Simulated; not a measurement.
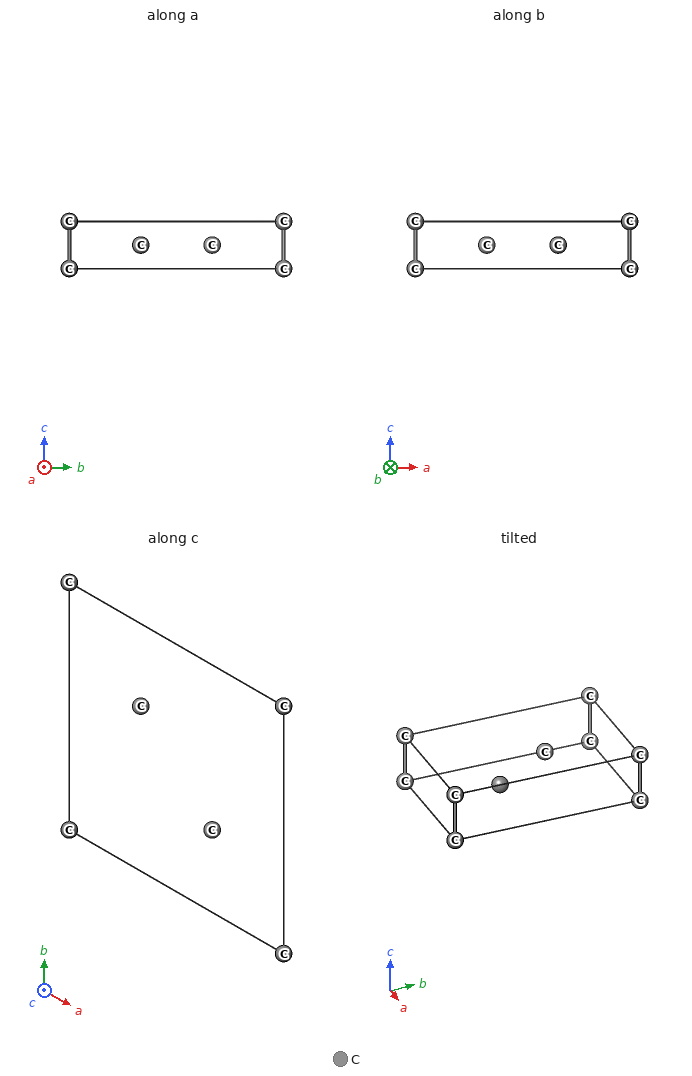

An orthographic ball-and-stick view of the structure, along the a axis, along the b axis, along the c axis and slightly off an axis. The lines enclose the conventional unit cell; boundary atoms appear with their images.

Lattice parameters: a = 6.744 Å, b = 6.744 Å, c = 1.284 Å, α = 90.00°, β = 90.00°, γ = 120.00°.

### Reconstruct the structure as a table of Wyckoff sites.

Space group P6/mmm (No. 191).
```csv
atom,site,x,y,z
C,1a,0.0000,0.0000,0.0000
C,2d,0.3333,0.6667,0.5000
```

The model was built from a structure type filled with this element by a generator (whether the element takes this form wasn't checked). Earlier steps of the study may have refined or changed the cell and positions. The program was used for an electronic-structure calculation on it.

The BLYP equation of state behind this (3 atoms in its input) took 1.4 s of wall time on 2 threads (processor not recorded). The program was a development build.
